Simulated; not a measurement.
**ZnO (slab): density, localisation and related maps**

```xyz
2
Lattice="3.3190 0.0000 0.0000 -1.6595 2.8743 0.0000 0.0000 0.0000 28.0000" Properties=species:S:1:pos:R:3 pbc="T T T"
Zn    0.0000    1.9162   14.1431
O     1.6595    0.9581   13.8569
```

Not relaxed (largest force 0.9 eV/Å); PAW files of the earlier set (soft_1).

Method: DFT PBE+D3(BJ), scalar-relativistic, plane waves, PAW.

In a PAW calculation such maps are meaningful between the atoms, not at the nuclei.

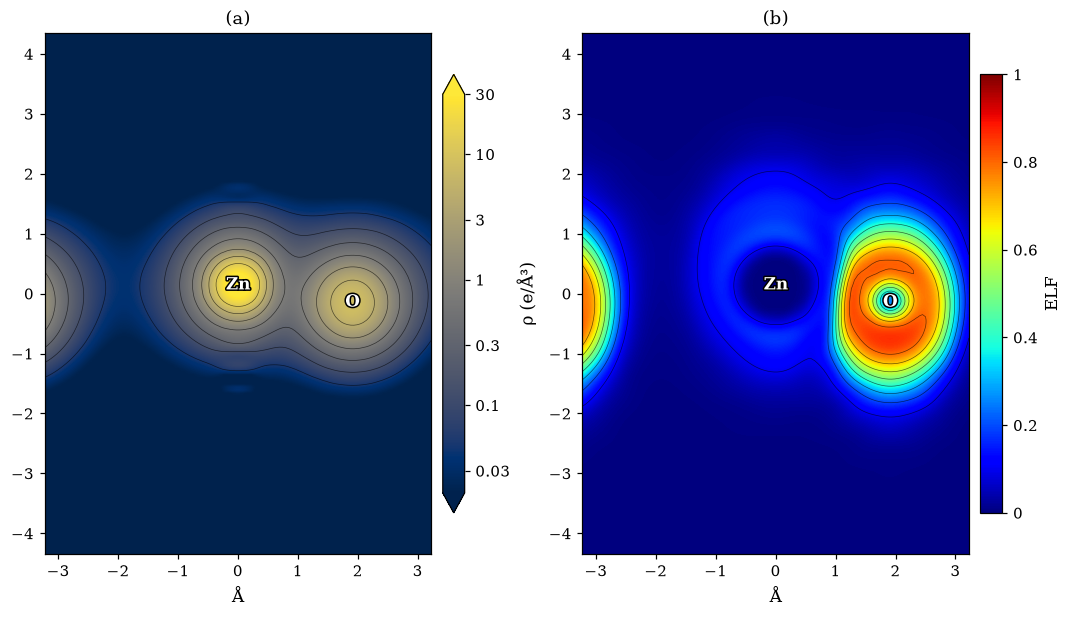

Figure 1. (a) valence charge density (pseudo); (b) ELF on the (110) plane of the calculation cell, a cut from vacuum to vacuum.

Question: What do the fields say about this system?

Answer: The section cuts through Zn and O sites. Zn–O (1.94 Å): ρ at the midpoint is about 0.66 e/Å³; the ELF peaks at about 0.85 in the valence shell of O, 0.6 Å from its nucleus, and is about 0.25 at the midpoint: no localised pair shows between them. The density dies away to nearly zero in the vacuum. The ELF also peaks beside O, away from the bonds: lone-pair regions.

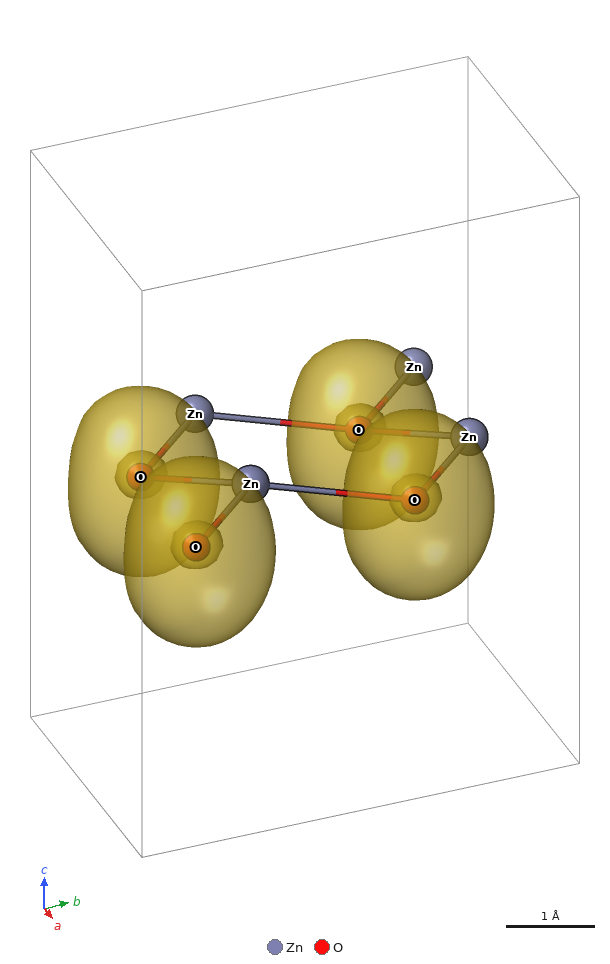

Figure 2. Isosurface of the ELF at 0.6 (yellow), seen slightly off an axis. Core shells and regions of very low density are left out. Sticks mark near contacts.

Question: What do the ELF domains correspond to?

Answer: At this value the surface marks out one region wrapped around O (its valence shell), counted in one cell of 2 atoms. Counts are for one cell; the picture repeats the cell along the surface.

Question: Does the calculation give a band gap?

Answer: It is gapped, with a Kohn–Sham gap of 1.6 eV on the k-point mesh, an upper bound to the gap of this method.

Timing: the PBE+D3(BJ) single point behind this (2 atoms in its input) took 8 s (wall time) on one thread of Arm Neoverse V1, with a peak memory of 0.39 GiB. Launch command: `dft run input.yaml --threads 1 --pin off --max-ram 3072MiB --backend cpu --events-out ev --progress --plain --runs-dir out`. The host was shared, so the time is rough. The program was a development build.
